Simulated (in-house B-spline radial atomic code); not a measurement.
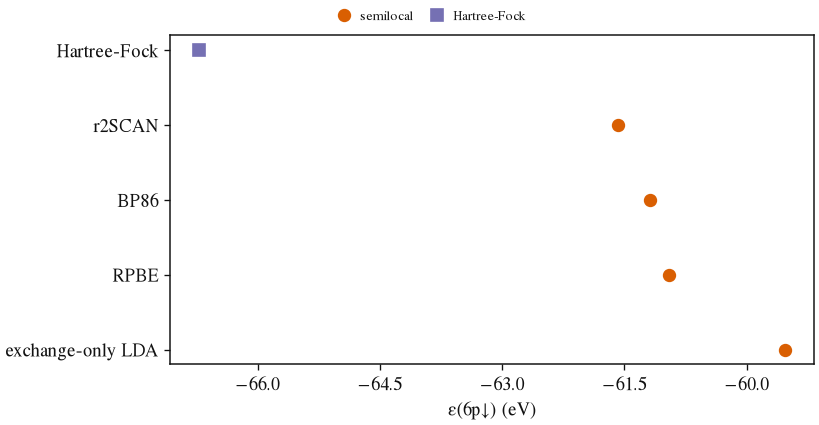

System: the Am⁴⁺ ion, configuration [Rn] 5f5 (high spin). All runs are scalar-relativistic, spin-polarised and spherical, computed with an in-house B-spline radial code (spin-free X2C). Hartree-Fock is the average over the configuration. The plot shows the eigenvalue (eV) of the 6p down orbital by 5 methods.

Rank the methods.

The deepest is Hartree-Fock (−66.7) and the shallowest exchange-only LDA (−59.5), a spread of 7.18 eV. In order (eV): Hartree-Fock (−66.7), r2SCAN (−61.6), BP86 (−61.2), RPBE (−61.0), exchange-only LDA (−59.5). On the whole, exact exchange removes self-interaction and deepens occupied levels.

Run times: 5 timed runs behind this needed 0.28 to 0.7 s of wall time each (median 0.32 s), on one thread (processor not recorded).
